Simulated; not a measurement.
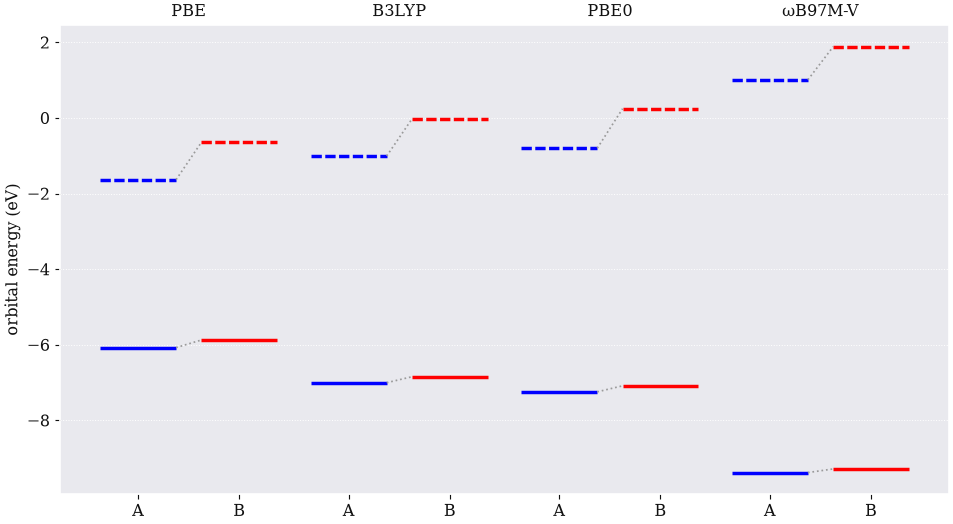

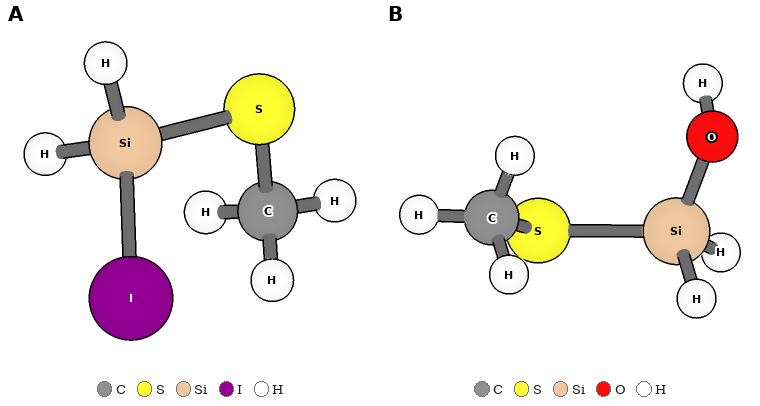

One change: A, CH₅ISSi (SMILES CS[SiH2]I), becomes B, CH₆OSSi (SMILES CS[SiH2]O). I on Si is replaced by OH. HOMO (solid) and LUMO (dashed) computed in def2-TZVPP at PBE0-D4/def2-TZVP geometries, both minima by their frequencies, gas phase. Empty levels above zero depend strongly on the basis.

> What does the change do to HOMO and LUMO?

PBE: the HOMO rises by 0.20 eV, the LUMO rises by 0.99 eV, and the separation goes from 4.44 to 5.23 eV. B3LYP: the HOMO rises by 0.16 eV, the LUMO rises by 0.98 eV, and the separation goes from 6.00 to 6.82 eV. PBE0: the HOMO rises by 0.16 eV, the LUMO rises by 1.04 eV, and the separation goes from 6.45 to 7.33 eV. ωB97M-V: the HOMO rises by 0.10 eV, the LUMO rises by 0.87 eV, and the separation goes from 10.39 to 11.17 eV.

> Do the functionals agree on the effect?

They agree on the direction for both levels; the HOMO shift lies between 0.10 and 0.20 eV and the LUMO shift between 0.87 and 1.04 eV, while the separations themselves differ by up to 5.9 eV between functionals.

Note: core potentials past krypton; spin-orbit coupling is left out, and with I it can shift these values; one conformer of each flexible molecule.
